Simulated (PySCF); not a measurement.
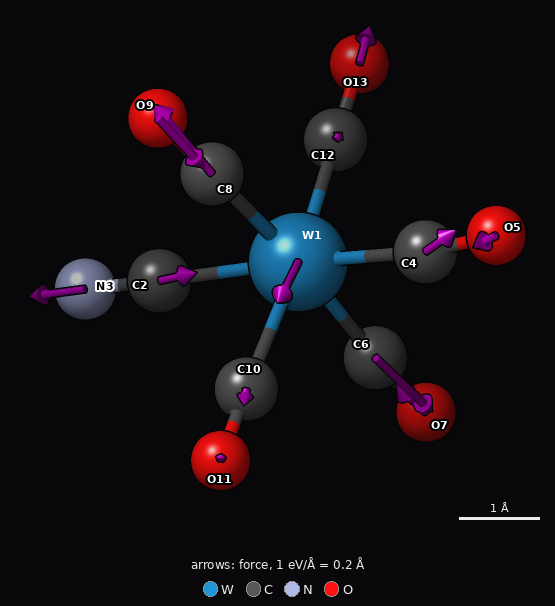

Starting geometry of WC$_{6}$NO$_{5}$ (charge −1) with the computed forces as purple arrows. Style: ball-and-stick. Shown at a tilt.

The start comes from GFN2-xTB. Its atoms were then displaced at random by about 0.03 Å.

These are results of PBE0-D3(BJ)/def2-SVP geometry optimisation, gas phase (PySCF 2.14.0, density-fitted response routines), not measurements. 

**What follows when this structure is relaxed?**

It isn't relaxed: the largest force vector, on C6, is 6.99 eV/Å. The final displacements follow the starting forces only in part (cosine between the two patterns 0.47). The atom that moves furthest after the best rigid fit is O13 (0.12 Å). By element the largest moves are O 0.12 Å, N 0.11 Å, C 0.11 Å, W 0.10 Å. Near-neighbour distances that change, for instance: W1–C12 1.913 → 2.058 Å, W1–C6 1.922 → 2.058 Å, W1–C2 2.114 → 2.208 Å, C8–O9 1.206 → 1.150 Å. Bond angles that change, for instance: W1–C4–O5 172.9° → 180.0°, W1–C12–O13 174.5° → 179.7°, C8–W1–C10 85.4° → 89.9°. Over 7 geometry steps the energy falls by 24.1 kcal/mol. Cost: 8.4 min on 1 thread of AMD EPYC, on a shared host.

Limits of the set-up: the basis has no diffuse functions, which an anion needs.
